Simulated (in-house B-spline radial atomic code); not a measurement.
# Au⁶⁴⁺: excited configurations in jj coupling

Wanted: excitation energies of Au⁶⁴⁺ as differences of total energies (ΔSCF).

Method: Dirac-Hartree-Fock, average of configuration, Fermi nucleus, basis-set limit. Code: in-house B-spline radial atomic code version 1.

## 1. The system

| Quantity | Value |
| --- | --- |
| element | gold (Z = 79) |
| charge | +64 |
| electrons | 15 |
| configuration | 1s2 2s2 2p6 3s2 3p-2 3p+1 |
| Hamiltonian | Dirac-Coulomb |
| nucleus | Fermi, rms radius 5.437 fm |

In configurations, a minus sign after the shell means j = l − 1/2 and a plus sign j = l + 1/2; the count of electrons follows.

Input settings:

```ini
Z = 79
electrons = 15.0
configuration = 1s2 2s2 2p6 3s2 3p-2 3p+1
hamiltonian = dirac
method = hf
spin_polarised = False
nucleus = fermi
rms_radius = 5.4371
mass_number = 197
atomic_mass = 196.966570103
speed_of_light = 137.035999084
```

From the earlier run of the reference: total energy -14263.936635 hartree. Levels, eight at most:

```csv
orbital,occupation,energy (eV),<r> (bohr)
1s1/2,2,-86599.9,0.01686
2s1/2,2,-19592.7,0.06957
2p1/2,2,-19031.2,0.05727
2p3/2,4,-17135.3,0.06555
3s1/2,2,-7831.70,0.1699
3p1/2,2,-7630.45,0.1594
3p3/2,1,-7138.31,0.1716
```

## 2. Configuration 1s2 2s2 2p-2 2p+3 3s2 3p-2 3p+1 4d-1

Changes to the settings of step 1:

```diff
@@ -2,3 +2,3 @@
 electrons = 15.0
-configuration = 1s2 2s2 2p6 3s2 3p-2 3p+1
+configuration = 1s2 2s2 2p-2 2p+3 3s2 3p-2 3p+1 4d-1
 hamiltonian = dirac
```

The program writes no log. Results of the run, from its result record (rounded, main fields):

```text
{
  "status": "converged",
  "iterations": 7,
  "energy [hartree]": {"total": -13774.3128237, "kinetic": 16462.2908622, "nuclear": -31276.3281197, "coulomb": 1191.16168391, "exact_exchange": -151.43725004},
  "breit [hartree]": {"gaunt": 18.47703, "retardation": -1.623109, "frequency_dependence": -0.2892177},
  "qed [hartree]": {"self_energy": 17.79755, "uehling": -3.666329, "wichmann_kroll": 0.1601069},
  "recoil [hartree]": 0.02821725,
  "total_with_corrections [hartree]": -13743.4285706,
  "orbitals [hartree, bohr; first row names the columns]": [
    ["name", "occ", "eps", "<r>"],
    ["1s1/2", 2.0, -3195.561, 0.016852],
    ["2s1/2", 2.0, -727.52024, 0.069327],
    ["2p1/2", 2.0, -708.88901, 0.056989],
    ["2p3/2", 3.0, -638.53852, 0.065175],
    ["3s1/2", 2.0, -290.91856, 0.16878],
    ["3p1/2", 2.0, -283.99158, 0.1581],
    ["3p3/2", 1.0, -265.37159, 0.17032],
    ["4d3/2", 1.0, -139.84039, 0.30171]
  ],
  "sum_r [bohr^k]": {"-1": 395.9484, "1": 1.607662, "2": 0.2972031},
  "energy_minus_base [hartree]": 489.623811,
  "energy_minus_base_with_corrections [hartree]": 488.507436
}
```

Wall time 0.21 s (1 thread, shared host).

energy_minus_base is the energy less that of the reference run.

## 3. Run with 1s2 2s2 2p6 3s1 3p-1 3p+2 6s1

Changes to the settings of step 2:

```diff
@@ -2,3 +2,3 @@
 electrons = 15.0
-configuration = 1s2 2s2 2p-2 2p+3 3s2 3p-2 3p+1 4d-1
+configuration = 1s2 2s2 2p6 3s1 3p-1 3p+2 6s1
 hamiltonian = dirac
```

Result record:

```text
{
  "status": "converged",
  "iterations": 11,
  "energy [hartree]": {"total": -14022.8363673, "kinetic": 16618.5474223, "nuclear": -31714.9109467, "coulomb": 1232.00126319, "exact_exchange": -158.474106101},
  "breit [hartree]": {"gaunt": 19.28049, "retardation": -1.77573, "frequency_dependence": -0.4174395},
  "qed [hartree]": {"self_energy": 17.64919, "uehling": -3.603735, "wichmann_kroll": 0.1574654},
  "recoil [hartree]": 0.02823704,
  "total_with_corrections [hartree]": -13991.5178904,
  "orbitals [hartree, bohr; first row names the columns]": [
    ["name", "occ", "eps", "<r>"],
    ["1s1/2", 2.0, -3189.1211, 0.016858],
    ["2s1/2", 2.0, -725.04992, 0.069562],
    ["2p1/2", 2.0, -704.47393, 0.057282],
    ["2p3/2", 4.0, -635.14059, 0.065464],
    ["3s1/2", 1.0, -290.6136, 0.17016],
    ["3p1/2", 1.0, -284.08638, 0.15866],
    ["3p3/2", 2.0, -265.44137, 0.1709],
    ["6s1/2", 1.0, -65.874296, 0.7501]
  ],
  "sum_r [bohr^k]": {"-1": 401.4993, "1": 1.969972, "2": 0.8018876},
  "energy_minus_base [hartree]": 241.100267,
  "energy_minus_base_with_corrections [hartree]": 240.418117
}
```

Run time: 0.29 s. Hardware: 1 thread, shared host.

## 4. Run with 1s2 2s2 2p-1 2p+4 3s2 3p-2 3p+1 5p-1

Changes to the settings of step 3:

```diff
@@ -2,3 +2,3 @@
 electrons = 15.0
-configuration = 1s2 2s2 2p6 3s1 3p-1 3p+2 6s1
+configuration = 1s2 2s2 2p-1 2p+4 3s2 3p-2 3p+1 5p-1
 hamiltonian = dirac
```

Result record:

```text
{
  "status": "converged",
  "iterations": 13,
  "energy [hartree]": {"total": -13658.8927815, "kinetic": 16179.8704321, "nuclear": -30847.1177666, "coulomb": 1156.89068728, "exact_exchange": -148.536134347},
  "breit [hartree]": {"gaunt": 17.71003, "retardation": -1.61563, "frequency_dependence": -0.3866948},
  "qed [hartree]": {"self_energy": 17.86232, "uehling": -3.647732, "wichmann_kroll": 0.1591677},
  "recoil [hartree]": 0.02864109,
  "total_with_corrections [hartree]": -13628.7826783,
  "orbitals [hartree, bohr; first row names the columns]": [
    ["name", "occ", "eps", "<r>"],
    ["1s1/2", 2.0, -3200.0751, 0.016847],
    ["2s1/2", 2.0, -729.82679, 0.069271],
    ["2p1/2", 1.0, -709.39753, 0.058436],
    ["2p3/2", 4.0, -640.72268, 0.065128],
    ["3s1/2", 2.0, -292.27812, 0.16855],
    ["3p1/2", 2.0, -285.10385, 0.15777],
    ["3p3/2", 1.0, -266.89523, 0.16989],
    ["5p1/2", 1.0, -96.787127, 0.50166]
  ],
  "sum_r [bohr^k]": {"-1": 390.5152, "1": 1.815365, "2": 0.4786071},
  "energy_minus_base [hartree]": 605.043853,
  "energy_minus_base_with_corrections [hartree]": 603.153329
}
```

Wall time 0.3 s (1 thread, shared host).

## 5. Configuration 1s2 2s2 2p6 3s1 3p-1 3p+2 7g+1

Changes to the settings of step 4:

```diff
@@ -2,3 +2,3 @@
 electrons = 15.0
-configuration = 1s2 2s2 2p-1 2p+4 3s2 3p-2 3p+1 5p-1
+configuration = 1s2 2s2 2p6 3s1 3p-1 3p+2 7g+1
 hamiltonian = dirac
```

Result record:

```text
{
  "status": "converged",
  "iterations": 7,
  "energy [hartree]": {"total": -14001.293237, "kinetic": 16589.9627284, "nuclear": -31658.8711995, "coulomb": 1225.91149109, "exact_exchange": -158.296256911},
  "breit [hartree]": {"gaunt": 19.24668, "retardation": -1.770934, "frequency_dependence": -0.4179134},
  "qed [hartree]": {"self_energy": 17.61791, "uehling": -3.597611, "wichmann_kroll": 0.1572079},
  "recoil [hartree]": 0.02818621,
  "total_with_corrections [hartree]": -13970.0297079,
  "orbitals [hartree, bohr; first row names the columns]": [
    ["name", "occ", "eps", "<r>"],
    ["1s1/2", 2.0, -3189.6721, 0.016858],
    ["2s1/2", 2.0, -725.47221, 0.069558],
    ["2p1/2", 2.0, -704.93167, 0.057277],
    ["2p3/2", 4.0, -635.58311, 0.065458],
    ["3s1/2", 1.0, -291.9313, 0.16922],
    ["3p1/2", 1.0, -284.41687, 0.15863],
    ["3p3/2", 2.0, -265.76543, 0.17086],
    ["7g9/2", 1.0, -43.314516, 0.97032]
  ],
  "sum_r [bohr^k]": {"-1": 400.7898, "1": 2.18911, "2": 1.236059},
  "energy_minus_base [hartree]": 262.643398,
  "energy_minus_base_with_corrections [hartree]": 261.906299
}
```

Run time: 0.26 s. Hardware: 1 thread, shared host.

## 6. Run with 1s2 2s2 2p-1 2p+4 3s2 3p-1 3p+2 6g-1

Changes to the settings of step 5:

```diff
@@ -2,3 +2,3 @@
 electrons = 15.0
-configuration = 1s2 2s2 2p6 3s1 3p-1 3p+2 7g+1
+configuration = 1s2 2s2 2p-1 2p+4 3s2 3p-1 3p+2 6g-1
 hamiltonian = dirac
```

Result record:

```text
{
  "status": "converged",
  "iterations": 14,
  "energy [hartree]": {"total": -13606.2650809, "kinetic": 16069.0533222, "nuclear": -30667.0586776, "coulomb": 1136.04565065, "exact_exchange": -144.30537612},
  "breit [hartree]": {"gaunt": 17.41057, "retardation": -1.608437, "frequency_dependence": -0.4189722},
  "qed [hartree]": {"self_energy": 17.85744, "uehling": -3.64033, "wichmann_kroll": 0.1587943},
  "recoil [hartree]": 0.02884164,
  "total_with_corrections [hartree]": -13576.4771802,
  "orbitals [hartree, bohr; first row names the columns]": [
    ["name", "occ", "eps", "<r>"],
    ["1s1/2", 2.0, -3201.9868, 0.016846],
    ["2s1/2", 2.0, -731.02538, 0.069242],
    ["2p1/2", 1.0, -673.47369, 0.053696],
    ["2p3/2", 4.0, -642.10241, 0.06509],
    ["3s1/2", 2.0, -293.00604, 0.16844],
    ["3p1/2", 1.0, -326.45032, 0.16078],
    ["3p3/2", 2.0, -267.53553, 0.16974],
    ["6g7/2", 1.0, -59.083727, 0.66966]
  ],
  "sum_r [bohr^k]": {"-1": 388.2359, "1": 1.993045, "2": 0.7026886},
  "energy_minus_base [hartree]": 657.671554,
  "energy_minus_base_with_corrections [hartree]": 655.458827
}
```

Run time: 0.45 s. Hardware: 1 thread, shared host.

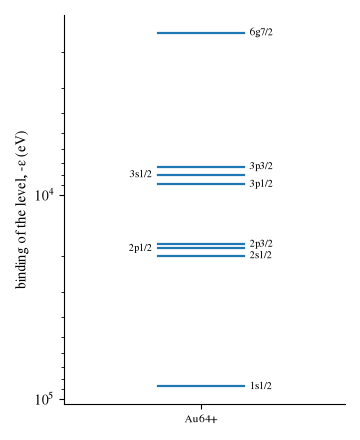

Orbital energies of this run on a logarithmic scale.

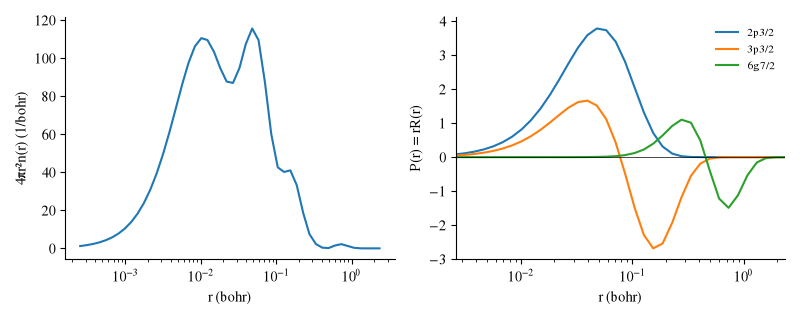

Radial density (left) and the radial functions of 2p3/2, 3p3/2, 6g7/2 (right).

On the record's full grid the radial density has clear maxima near r = 0.010, 0.048, 0.73 bohr.

X-ray form factor of the spherical density:

```csv
sinθ/λ (1/Å),f (electrons)
0,15.000
0.1,14.949
0.2,14.802
0.3,14.578
0.4,14.302
0.6,13.702
0.8,13.151
1,12.667
1.4,11.656
1.8,10.438
2.5,8.436
4,5.790
6,4.039
```

## 7. Run with 1s2 2s2 2p6 3s2 3p-1 3p+2

Changes to the settings of step 6:

```diff
@@ -2,3 +2,3 @@
 electrons = 15.0
-configuration = 1s2 2s2 2p-1 2p+4 3s2 3p-1 3p+2 6g-1
+configuration = 1s2 2s2 2p6 3s2 3p-1 3p+2
 hamiltonian = dirac
```

Result record:

```text
{
  "status": "converged",
  "iterations": 7,
  "energy [hartree]": {"total": -14245.9543041, "kinetic": 16894.4343556, "nuclear": -32276.9833072, "coulomb": 1303.60397633, "exact_exchange": -167.009328807},
  "breit [hartree]": {"gaunt": 19.57306, "retardation": -1.809006, "frequency_dependence": -0.4135393},
  "qed [hartree]": {"self_energy": 17.90759, "uehling": -3.654051, "wichmann_kroll": 0.1595865},
  "recoil [hartree]": 0.02878549,
  "total_with_corrections [hartree]": -14214.1618819,
  "orbitals [hartree, bohr; first row names the columns]": [
    ["name", "occ", "eps", "<r>"],
    ["1s1/2", 2.0, -3183.3284, 0.016859],
    ["2s1/2", 2.0, -720.43276, 0.069557],
    ["2p1/2", 2.0, -699.48053, 0.05733],
    ["2p3/2", 4.0, -630.28326, 0.065527],
    ["3s1/2", 2.0, -287.99981, 0.16989],
    ["3p1/2", 1.0, -280.89187, 0.15928],
    ["3p3/2", 2.0, -262.42588, 0.17157]
  ],
  "sum_r [bohr^k]": {"-1": 408.6148, "1": 1.391787, "2": 0.2050445},
  "energy_minus_base [hartree]": 17.9823305,
  "energy_minus_base_with_corrections [hartree]": 17.7741251
}
```

Wall time 0.15 s (1 thread, shared host).

## 8. Configuration 1s2 2s2 2p6 3s2 3p+3

Changes to the settings of step 7:

```diff
@@ -2,3 +2,3 @@
 electrons = 15.0
-configuration = 1s2 2s2 2p6 3s2 3p-1 3p+2
+configuration = 1s2 2s2 2p6 3s2 3p+3
 hamiltonian = dirac
```

Result record:

```text
{
  "status": "converged",
  "iterations": 7,
  "energy [hartree]": {"total": -14227.5933474, "kinetic": 16830.1339295, "nuclear": -32188.7056081, "coulomb": 1301.1683764, "exact_exchange": -170.190045193},
  "breit [hartree]": {"gaunt": 19.40761, "retardation": -1.810596, "frequency_dependence": -0.4434346},
  "qed [hartree]": {"self_energy": 17.91924, "uehling": -3.647813, "wichmann_kroll": 0.1592758},
  "recoil [hartree]": 0.02894089,
  "total_with_corrections [hartree]": -14195.9801242,
  "orbitals [hartree, bohr; first row names the columns]": [
    ["name", "occ", "eps", "<r>"],
    ["1s1/2", 2.0, -3184.1766, 0.016858],
    ["2s1/2", 2.0, -720.85142, 0.06954],
    ["2p1/2", 2.0, -699.58253, 0.057339],
    ["2p3/2", 4.0, -630.8588, 0.065502],
    ["3s1/2", 2.0, -288.19149, 0.16985],
    ["3p3/2", 3.0, -262.52522, 0.1715]
  ],
  "sum_r [bohr^k]": {"-1": 407.4973, "1": 1.403676, "2": 0.20945},
  "energy_minus_base [hartree]": 36.3432872,
  "energy_minus_base_with_corrections [hartree]": 35.9558829
}
```

Run time: 0.14 s. Hardware: 1 thread, shared host.

## 9. Energies above the reference

| net move | configuration | energy above the reference (eV) | with Breit, QED, recoil (eV) | largest <r> (bohr) |
| --- | --- | --- | --- | --- |
| 3p1/2 → 3p3/2 | 1s2 2s2 2p6 3s2 3p-1 3p+2 | 489.32 | 483.66 | 0.172 |
| 2×3p1/2 → 2×3p3/2 | 1s2 2s2 2p6 3s2 3p+3 | 988.95 | 978.41 | 0.171 |
| 3p1/2, 3s → 3p3/2, 6s | 1s2 2s2 2p6 3s1 3p-1 3p+2 6s1 | 6560.67 | 6542.11 | 0.750 |
| 3p1/2, 3s → 3p3/2, 7g9/2 | 1s2 2s2 2p6 3s1 3p-1 3p+2 7g+1 | 7146.89 | 7126.83 | 0.970 |
| 2p3/2 → 4d3/2 | 1s2 2s2 2p-2 2p+3 3s2 3p-2 3p+1 4d-1 | 13323.3 | 13293.0 | 0.302 |
| 2p1/2 → 5p1/2 | 1s2 2s2 2p-1 2p+4 3s2 3p-2 3p+1 5p-1 | 16464.1 | 16412.6 | 0.502 |
| 2p1/2, 3p1/2 → 3p3/2, 6g7/2 | 1s2 2s2 2p-1 2p+4 3s2 3p-1 3p+2 6g-1 | 17896.2 | 17835.9 | 0.670 |

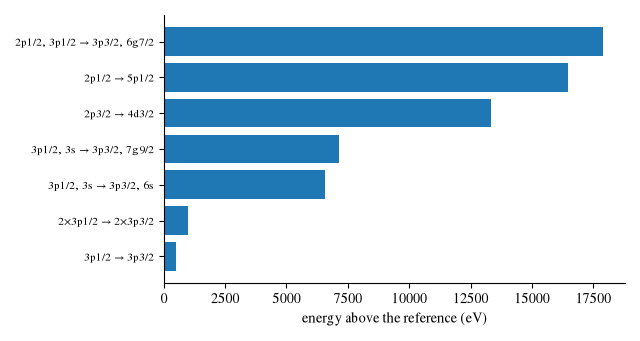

Energy of each configuration above the reference.

At the bottom stands 3p1/2 → 3p3/2 (489.32 eV), at the top 2p1/2, 3p1/2 → 3p3/2, 6g7/2 (17896.2 eV). 3 of them lie more than 2 % above the ionisation threshold that Koopmans' theorem gives (7138.31 eV), where such states can decay by emitting an electron. Two partly filled shells share a symmetry and can mix in the average, which may lower the energy, for: 3p1/2, 3s → 3p3/2, 6s; 2p3/2 → 4d3/2; 2p1/2 → 5p1/2; 2p1/2, 3p1/2 → 3p3/2, 6g7/2. These are averages over configurations, without correlation, not spectroscopic levels.
